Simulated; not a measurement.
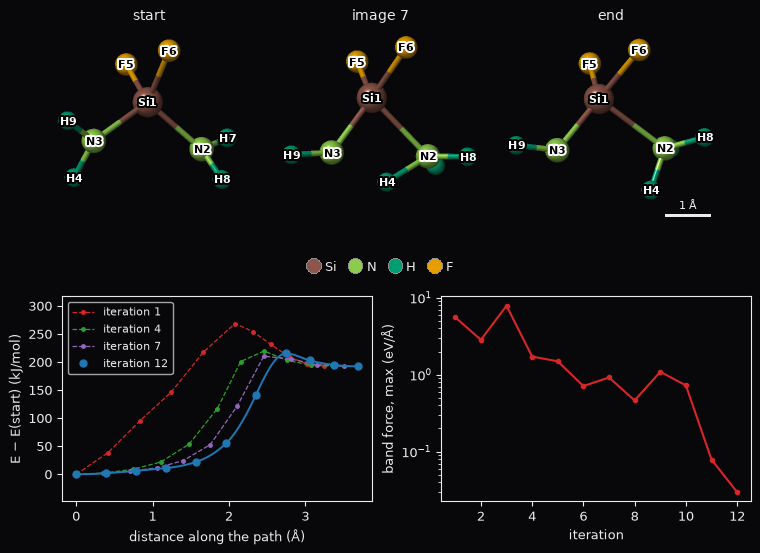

NEB run on SiN$_{2}$H$_{4}$F$_{2}$. Images are numbered from 0 (start) to 10 (end). The plot follows the band through its iterations. Style: ball-and-stick. Shown at a tilt.

All numbers below come from RKS PBE0-D4/def2-SVP. Run with 9 movable images; climbing image; force threshold 0.03 eV/Å; iteration limit 60; starting path through a guess of the saddle point.

> How did the profile develop, and is the result final?

The result is final at these settings. The band converged in 12 iterations. The largest component of the band force went from 5.6 to 0.03 eV/Å. The climbing image converged on the top of the path. Its vibrational analysis gives one imaginary mode (1152i cm⁻¹), as a transition state must have. The first iteration put the highest image at 268.7 kJ/mol. The energy climbs by 215.4 kJ/mol to image 7 and then falls by 23.0 kJ/mol, so the end point sits at +192.5 kJ/mol.

Cost: 3.2 min on 2 threads of Intel(R) Xeon(R) Platinum 8375C CPU @ 2.90GHz (Ice Lake), on a shared host, peak memory 0.21 GiB.
